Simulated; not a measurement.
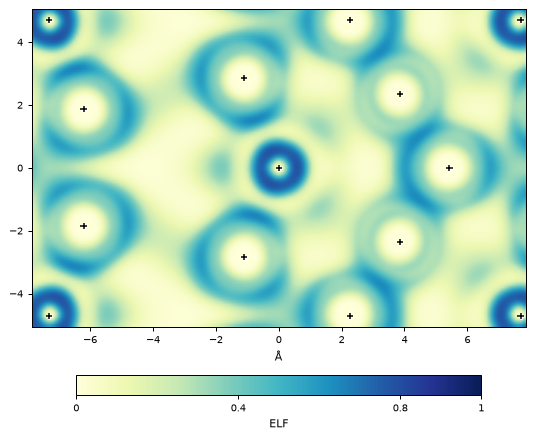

The electron localisation function on a plane through atoms (crosses mark nuclei in the plane).

These are results of DFT, r2SCAN+rVV10, plane waves, PAW, not measurements.

Candidates:
A. LiSiI₅, a = 5.40 Å, b = 5.40 Å, c = 7.77 Å, α = 90.00°, β = 90.00°, γ = 90.00°. Space group P4/mmm; a cell that goes back to a database of computed crystals (as listed there, or changed since), not necessarily the ambient phase; started from the SiSnPd5-123 prototype, which need not be the ambient phase.
B. NbSnSb₃, a = 3.69 Å, b = 15.01 Å, c = 9.41 Å, α = 90.00°, β = 90.00°, γ = 90.00°. Space group Cmcm; a cell that goes back to a database of computed crystals (as listed there, or changed since), not necessarily the ambient phase; started from the NaFeF3-63 prototype, which need not be the ambient phase.
C. Hg₃WN₄, a = 12.22 Å, b = 3.11 Å, c = 6.45 Å, α = 90.00°, β = 96.33°, γ = 90.00°. Space group C2/m; a cell that goes back to a database of computed crystals (as listed there, or changed since), not necessarily the ambient phase; started from the Ca3MnO4-12 prototype, which need not be the ambient phase.

Which candidate gave the map?

Candidate B: NbSnSb₃ on the (100) plane of the conventional cell, which holds Nb, Sn and Sb. Sn–Sb (2.84 Å): the ELF peaks at about 0.65 between the atoms.

Wall time of the runs: r2SCAN+rVV10 single point (2 runs, 8 to 10 atoms), 36 to 68 s each; r2SCAN+rVV10 relaxation (7 atoms), 60 s. They ran on 4 threads of Arm Neoverse V1. Launch command: `dft run input.yaml --threads 4 --pin off --max-ram 4608MiB --backend cpu --events-out ev --progress --plain --runs-dir out`. This isn't a like-for-like benchmark. The hosts were shared, and the program was a development build.
